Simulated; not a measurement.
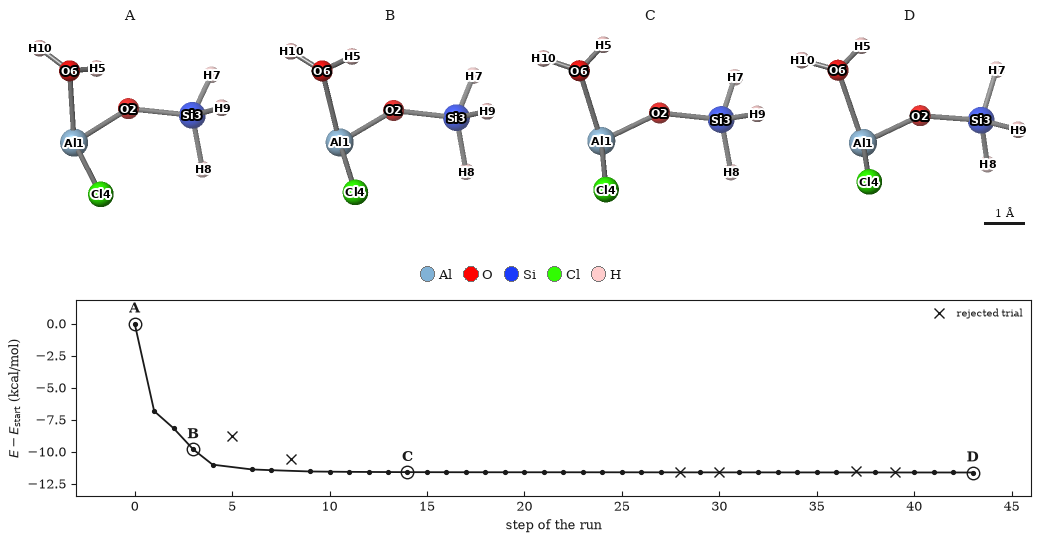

Frames of a relaxation of AlSiH₅O₂Cl (multiplicity 2) (started from a transition state, displaced along its imaginary mode), marked on the history of the run. The picture is a ball-and-stick view, seen at a tilt.

Computed with UKS PBE0-D4/def2-TZVP. Settings: force threshold 0.005 eV/Å; at most 200 steps.

Describe the path.

The energy falls by 11.6 kcal/mol in 37 accepted moves (43 points after the start). Largest force component: 4.6 eV/Å at the start, 0.0044 eV/Å at the end. The line search rejected the trial steps at points 5, 8, 28, 30, 37, 39 of the run. The forces were under the threshold at step 20, but the run went on from there. The atom that moves furthest after the best rigid fit is H9 (0.73 Å). Largest moves by element: H 0.73 Å, Cl 0.60 Å, O 0.40 Å, Si 0.27 Å, Al 0.24 Å. Near-neighbour distances that change, for instance: Al1–O6 1.928 → 2.003 Å, Al1–O2 1.789 → 1.718 Å, H5–O6 0.921 → 0.968 Å, O2–Si3 1.634 → 1.626 Å. Among the angles between lasting bonds that change: Al1–O6–H5 78.0° → 106.0°, O2–Al1–O6 74.8° → 89.5°, Al1–O2–Si3 139.7° → 152.0°. Groups turn about Al1–O2 by about 35°. From step 0 to 3: H5 moves most (0.36 Å), energy −9.81 kcal/mol. From step 3 to 14: H5 moves most (0.38 Å), energy −1.78 kcal/mol. From step 14 to 43: H8 moves most (0.42 Å), energy −0.03 kcal/mol.

Run time: the PBE0-D4/def2-TZVP run behind this (10 atoms in its input) took 68 s of wall time on one NVIDIA H100 GPU, with 4 threads of AMD EPYC 7R13. The command was `dft run in.yaml --threads 4 --pin off --events-out ev --progress --plain --max-ram 66560MiB --backend cuda --devices 0, --max-vram 37GiB`. The host and GPU were shared, so the time is rough. The program was a development build.
